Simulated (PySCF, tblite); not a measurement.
**C2H10BNO: geometry, infrared bands, NMR shifts and spin-spin couplings**

Wanted: the infrared bands, NMR shifts and spin-spin couplings of C2H10BNO (`C[NH+](C)[BH2-]O`), by calculation.

Programs: tblite 0.8.0 and PySCF 2.14.0, with density-fitted response routines of our own. Each step states its level of theory. These are calculated values for one molecule in the gas phase, unless marked as measured. Atoms are numbered from 0 throughout.

### Step 1. The molecule as given

15 atoms, charge 0, multiplicity 1; geometry from: force field or distance geometry start.

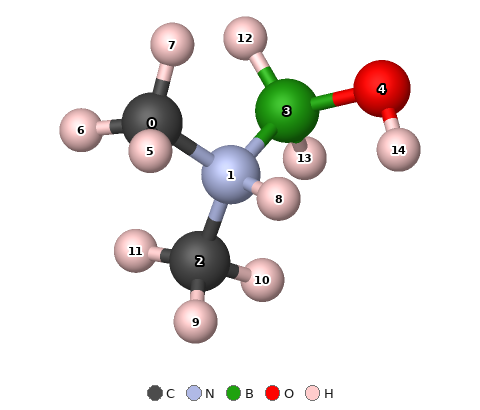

As it starts; carbon dark grey, nitrogen light blue, boron green, oxygen red, hydrogen pink, atoms numbered.

### Step 2. Optimising the geometry with GFN2-xTB

The job: settings as JSON, then the geometry in Å.

```
{"job": {"kind": "relax", "xc": "GFN2-xTB", "basis": "xTB"}, "charge": 0, "multiplicity": 1}
C      1.322100    -0.766500    -0.086300
N      0.115400    -0.029800     0.238800
C      0.300900     1.390600     0.295400
B     -1.036700    -0.329400    -0.702500
O     -1.960800    -1.208300     0.074400
H      1.789800    -1.042900     0.882600
H      2.004600    -0.208600    -0.744000
H      1.041100    -1.731800    -0.555300
H     -0.147700    -0.329200     1.225600
H      0.694400     1.657700     1.278500
H     -0.745300     1.821900     0.256300
H      0.830600     1.807000    -0.564500
H     -0.694200    -0.846600    -1.704800
H     -1.602700     0.687700    -0.924500
H     -1.915900    -0.863900     1.008400
```

Command:

```console
> OMP_NUM_THREADS=1 python probes_run.py task.json out
```

One launch serves the whole session: the jobs run in the order shown.

Log:

```text
step      E/eV     max force
  0    -478.64651    2.798
  1    -478.92620    1.613
  2    -479.05602    0.844
  3    -479.16370    0.660
  4    -479.23786    0.549
  5    -479.28767    0.580
  6    -479.33072    0.592
  7    -479.38572    0.560
  8    -479.43316    0.519
  9    -479.46406    0.380
 10    -479.48516    0.376
 11    -479.50996    0.369
 12    -479.53656    0.625
 13    -479.56242    0.686
 14    -479.58005    0.452
 15    -479.58465    0.956
 16    -479.59861    0.239
 17    -479.60429    0.180
 18    -479.61199    0.199
 19    -479.61631    0.175
 20    -479.62068    0.128
 21    -479.62398    0.134
 22    -479.62757    0.137
 23    -479.63104    0.157
 24    -479.63452    0.175
 25    -479.63828    0.160
 26    -479.64263    0.132
 27    -479.64737    0.162
 28    -479.65171    0.186
 29    -479.65589    0.208
 30    -479.66083    0.164
 31    -479.66851    0.193
 32    -479.67648    0.238
 33    -479.68213    0.198
 34    -479.68577    0.153
 35    -479.68836    0.126
 36    -479.69051    0.120
 37    -479.69330    0.120
 38    -479.69533    0.135
 39    -479.69780    0.106
 40    -479.69969    0.087
 41    -479.70076    0.070
 42    -479.70144    0.073
 43    -479.70214    0.069
 44    -479.70278    0.056
 45    -479.70329    0.049
 46    -479.70370    0.063
 47    -479.70409    0.072
 48    -479.70446    0.057
 49    -479.70475    0.041
 50    -479.70498    0.042
 51    -479.70519    0.039
 52    -479.70546    0.034
 53    -479.70570    0.032
 54    -479.70593    0.038
 55    -479.70619    0.042
 56    -479.70653    0.039
 57    -479.70691    0.040
 58    -479.70723    0.046
 59    -479.70747    0.052
 60    -479.70775    0.051
 61    -479.70816    0.060
 62    -479.70877    0.072
 63    -479.70950    0.067
 64    -479.71025    0.087
 65    -479.71108    0.094
 66    -479.71217    0.102
 67    -479.71399    0.150
 68    -479.71649    0.171
 69    -479.71923    0.129
 70    -479.72120    0.287
 71    -479.72175    0.233
 72    -479.72526    0.134
 73    -479.72787    0.149
 74    -479.73135    0.205
 75    -479.73427    0.173
 76    -479.73761    0.176
 77    -479.73988    0.120
 78    -479.74205    0.144
 79    -479.74420    0.081
 80    -479.74675    0.086
 81    -479.74817    0.156
 82    -479.74900    0.079
 83    -479.74998    0.070
 84    -479.75132    0.068
 85    -479.75201    0.068
 86    -479.75262    0.064
 87    -479.75297    0.047
 88    -479.75325    0.038
 89    -479.75351    0.046
 90    -479.75380    0.057
 91    -479.75406    0.048
 92    -479.75426    0.028
 93    -479.75439    0.030
 94    -479.75453    0.043
 95    -479.75468    0.045
 96    -479.75483    0.034
 97    -479.75496    0.024
 98    -479.75506    0.039
 99    -479.75515    0.052
100    -479.75525    0.059
101    -479.75539    0.050
102    -479.75550    0.022
103    -479.75557    0.017
104    -479.75561    0.016
105    -479.75566    0.015
106    -479.75570    0.016
107    -479.75574    0.015
108    -479.75578    0.015
109    -479.75580    0.012
110    -479.75583    0.011
111    -479.75585    0.012
112    -479.75587    0.013
113    -479.75589    0.012
114    -479.75591    0.011
115    -479.75593    0.014
116    -479.75596    0.016
117    -479.75599    0.013
118    -479.75602    0.012
119    -479.75604    0.012
120    -479.75607    0.014
121    -479.75610    0.018
122    -479.75613    0.015
123    -479.75615    0.008
```

Step by step: (not every step is listed)

```csv
step,energy from step 0 (eV),largest force (eV/Å)
0,0.0000,2.7982
1,-0.2797,1.6127
2,-0.4095,0.8437
3,-0.5172,0.6597
4,-0.5914,0.5486
5,-0.6412,0.5803
6,-0.6842,0.5918
7,-0.7392,0.5603
8,-0.7867,0.5194
19,-0.9698,0.1746
30,-1.0143,0.1642
41,-1.0543,0.0700
52,-1.0590,0.0339
63,-1.0630,0.0673
74,-1.0848,0.2046
85,-1.1055,0.0680
96,-1.1083,0.0336
107,-1.1092,0.0152
118,-1.1095,0.0119
119,-1.1095,0.0117
120,-1.1096,0.0143
121,-1.1096,0.0184
122,-1.1096,0.0150
123,-1.1096,0.0081
```

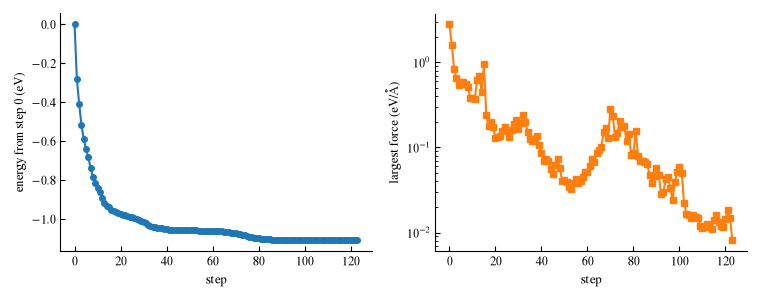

Energy and largest force along the relaxation.

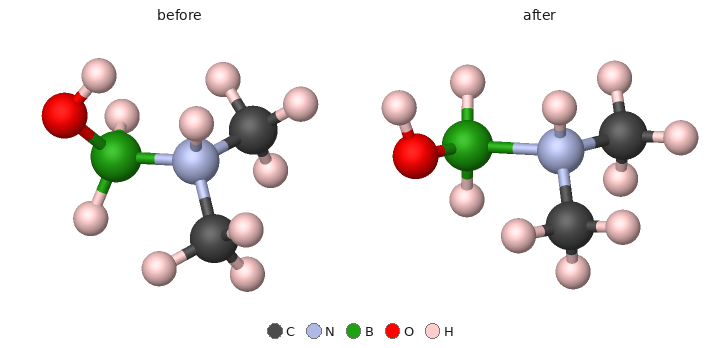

The geometry before (left) and after (right).

Close pairs (by a distance rule), those that changed most:

```csv
bond,before (Å),after (Å),change (Å)
N1–B3,1.518,1.751,+0.233
B3–O4,1.493,1.420,-0.073
N1–H8,1.064,1.017,-0.047
C2–H10,1.132,1.087,-0.045
O4–H14,0.996,0.955,-0.042
C0–H7,1.109,1.088,-0.021
N1–C2,1.434,1.453,+0.020
C0–H5,1.111,1.094,-0.017
```

The final coordinates are the input of the step that follows.

### Step 3. Vibrational analysis with GFN2-xTB

The job: settings as JSON, then the geometry in Å.

```
{"job": {"kind": "ir", "xc": "GFN2-xTB", "basis": "xTB"}, "charge": 0, "multiplicity": 1}
C      1.201172    -0.808840     0.134131
N      0.104697     0.120701     0.366152
C      0.522122     1.509068     0.261962
B     -1.234464    -0.276571    -0.689162
O     -1.548768    -1.622604    -0.363019
H      1.982146    -0.717991     0.894342
H      1.627190    -0.607026    -0.846403
H      0.795639    -1.818411     0.129184
H     -0.276074    -0.051750     1.293357
H      1.343897     1.737268     0.947696
H     -0.322774     2.159051     0.477102
H      0.844631     1.699428    -0.760033
H     -0.758438    -0.173522    -1.771782
H     -2.051550     0.548785    -0.394227
H     -2.233840    -1.689598     0.298789
```

Log:

```text
mode    cm-1     km/mol
  1      94.8      5.39
  2     194.9      2.30
  3     212.2      1.40
  4     240.0      4.81
  5     278.4      2.01
  6     345.4     34.26
  7     368.6     21.08
  8     429.5     37.76
  9     489.0    222.55
 10     828.9     44.38
 11     909.4    178.61
 12     957.9     23.97
 13     981.6     21.93
 14    1008.9     23.09
 15    1023.8     20.94
 16    1061.5      9.23
 17    1080.6    252.97
 18    1124.9    100.94
 19    1182.7     10.82
 20    1200.5     10.71
 21    1227.8     70.74
 22    1234.6     66.65
 23    1358.5     21.09
 24    1402.6      1.64
 25    1414.9      1.49
 26    1462.9      1.83
 27    1471.2      6.05
 28    1478.9      9.94
 29    1489.9     18.92
 30    2371.3    304.79
 31    2485.3    218.53
 32    2950.3     35.61
 33    2957.8     79.22
 34    3035.5      6.20
 35    3041.5     15.65
 36    3043.0      1.48
 37    3046.8     21.56
 38    3342.5      1.57
 39    3665.5      2.96
```

Which atoms move in the most intense modes:

```csv
cm⁻¹,km/mol,atoms
489,222.6,"B3 48 %, N1 19 %, O4 16 %"
909,178.6,"H13 21 %, H12 19 %, O4 15 %, B3 12 %"
1081,253.0,"H12 49 %, H13 32 %"
1125,100.9,"H14 54 %, B3 13 %, H12 13 %"
1228,70.7,"H13 27 %, H12 23 %"
2371,304.8,H13 93 %
2485,218.5,H12 93 %
2958,79.2,H5 90 %
```

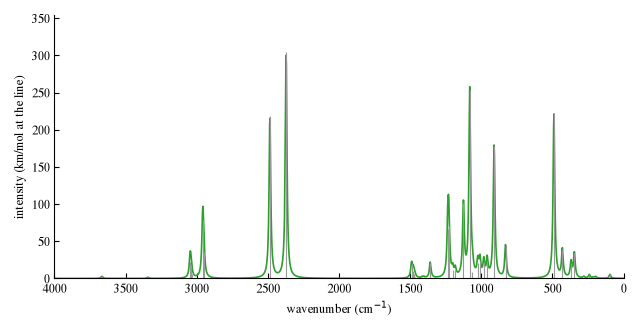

The infrared spectrum from these modes, unscaled. Lines are broadened to a width of 14 cm⁻¹ (Lorentzian).

### Step 4. NMR shieldings: PBE0/pcSseg-1

Same as in step 3 but for these lines:

```diff
@@ -1,2 +1,2 @@
-{"job": {"kind": "ir", "xc": "GFN2-xTB", "basis": "xTB"}, "charge": 0, "multiplicity": 1}
+{"job": {"kind": "nmr", "xc": "PBE0", "basis": "pcSseg-1"}, "charge": 0, "multiplicity": 1}
 C      1.201172    -0.808840     0.134131
```

Level: GIAO PBE0/pcSseg-1 NMR shielding, non-relativistic, gas phase.

Log:

```text
coarse grid: 11608 points
cycle   1  E = -236.6355652081  dE =  3.664e-01  |g| = 7.332e-01  |ddm| = 3.036e+00
cycle   2  E = -236.5106291761  dE =  1.249e-01  |g| = 1.112e+00  |ddm| = 1.932e+00
cycle   3  E = -236.7446258256  dE = -2.340e-01  |g| = 9.695e-02  |ddm| = 1.359e+00
cycle   4  E = -236.7465053450  dE = -1.880e-03  |g| = 3.277e-02  |ddm| = 1.040e-01
cycle   5  E = -236.7467719100  dE = -2.666e-04  |g| = 6.279e-03  |ddm| = 3.279e-02
cycle   6  E = -236.7467797300  dE = -7.820e-06  |g| = 2.912e-03  |ddm| = 7.212e-03
final grid: 109544 points
cycle   7  E = -236.7830536664  dE = -4.032e-05  |g| = 9.850e-03  |ddm| = 2.476e-02
cycle   8  E = -236.7830397149  dE =  1.395e-05  |g| = 1.282e-02  |ddm| = 1.685e-02
cycle   9  E = -236.7830759833  dE = -3.627e-05  |g| = 1.405e-03  |ddm| = 9.653e-03
cycle  10  E = -236.7830763760  dE = -3.926e-07  |g| = 1.928e-04  |ddm| = 1.083e-03
cycle  11  E = -236.7830763827  dE = -6.732e-09  |g| = 7.307e-05  |ddm| = 1.966e-04
cycle  12  E = -236.7830763837  dE = -9.700e-10  |g| = 2.568e-05  |ddm| = 6.090e-05
converged SCF energy = -236.7830763837

GIAO shielding tensors (ppm)
atom      isotropic    diamagn.    paramagn.     s11        s22        s33       span
  0 C      148.447     247.849     -99.402    126.640    134.685    184.017     57.377
  1 N      198.921     321.338    -122.417    169.578    200.711    226.473     56.894
  2 C      149.790     246.715     -96.924    126.967    134.552    187.852     60.885
  3 B       99.740     189.326     -89.586     86.170     98.290    114.759     28.590
  4 O      287.910     385.705     -97.795    258.888    278.044    326.799     67.912
  5 H       29.577      29.902      -0.325     25.266     27.330     36.135     10.869
  6 H       29.802      30.571      -0.769     26.465     27.309     35.632      9.167
  7 H       27.804      29.756      -1.952     22.503     28.072     32.836     10.334
  8 H       30.498      34.786      -4.288     24.287     28.127     39.082     14.795
  9 H       29.437      29.438      -0.002     25.161     27.112     36.036     10.874
 10 H       28.978      29.875      -0.896     24.466     26.938     35.530     11.064
 11 H       29.449      30.112      -0.663     25.790     27.396     35.160      9.370
 12 H       29.076      31.628      -2.552     25.735     29.627     31.867      6.132
 13 H       28.509      32.291      -3.782     24.953     29.462     31.112      6.160
 14 H       30.975      31.707      -0.732     23.639     26.316     42.970     19.331
```

It took 13 s on 1 thread of Arm Neoverse V2, shared host; peak memory 0.63 GiB.

Shifts follow as δ = σ(reference) − σ, with reference shieldings (ppm) from runs at the same level and on the same kind of geometry: 1H TMS 31.72, 13C TMS 186.9, 15N NH3 267.7, 17O H2O 336.1, 11B BF3·OEt2 100.1. The references are single molecules in the gas phase, so shifts against H2O, NH3, PH3, H3PO4 or CFCl3 are not on the usual liquid scales and can be off by tens of ppm. Atoms listed in one row are averaged.

```csv
atoms,environment,σ (ppm),δ (ppm),δ scaled to CDCl3
"C0, C2",methyl carbon bonded to N,149.1,37.8,35.0
"H12, H13","hydrogen on a boron bonded to N, O",28.79,2.92,–
"H5, H6, H7, H9, H10, H11",hydrogen on a methyl carbon bonded to N,29.17,2.54,2.50
H8,hydrogen on a donor nitrogen of a Lewis adduct,30.50,1.22,–
H14,hydrogen on an oxygen bonded to B,30.98,0.74,–
N1,donor nitrogen of a Lewis adduct,198.9,68.8,–
B3,"boron bonded to N, O, 2 H",99.7,0.3,–
O4,"oxygen bonded to B, H",287.9,48.2,–
```

The scaled column applies a straight-line fit of computed shieldings to shifts measured in CDCl3 (root-mean-square error 0.16 ppm for H, 1.9 ppm for C).

Charges from the same density, by scheme (e):

```csv
atoms,Mulliken,IAO,Hirshfeld,ESP fit
"C0, C2",-0.11,-0.31,-0.05,-0.39
N1,-0.53,-0.18,-0.02,0.03
B3,0.25,-0.01,0.02,0.33
O4,-0.50,-0.62,-0.30,-0.71
```

Mulliken charges:

C0 -0.12; N1 -0.53; C2 -0.10; B3 0.25; O4 -0.50; H5 0.11; H6 0.13; H7 0.15; H8 0.21; H9 0.12; H10 0.14; H11 0.14; H12 -0.09; H13 -0.13; H14 0.22

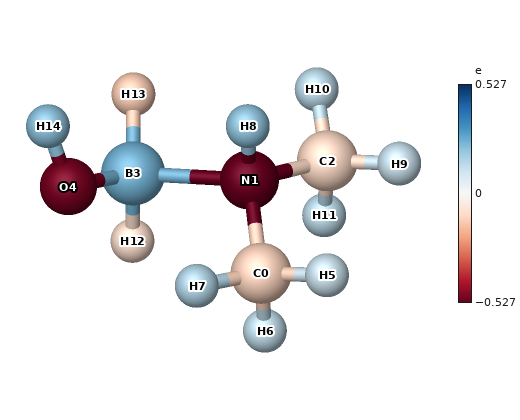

Mulliken charges, as colours on the atoms.

Mayer bond orders: C0–N1 0.93, N1–C2 0.94, N1–B3 0.48, B3–O4 1.03.

(Part 1 of 2 ends here.)
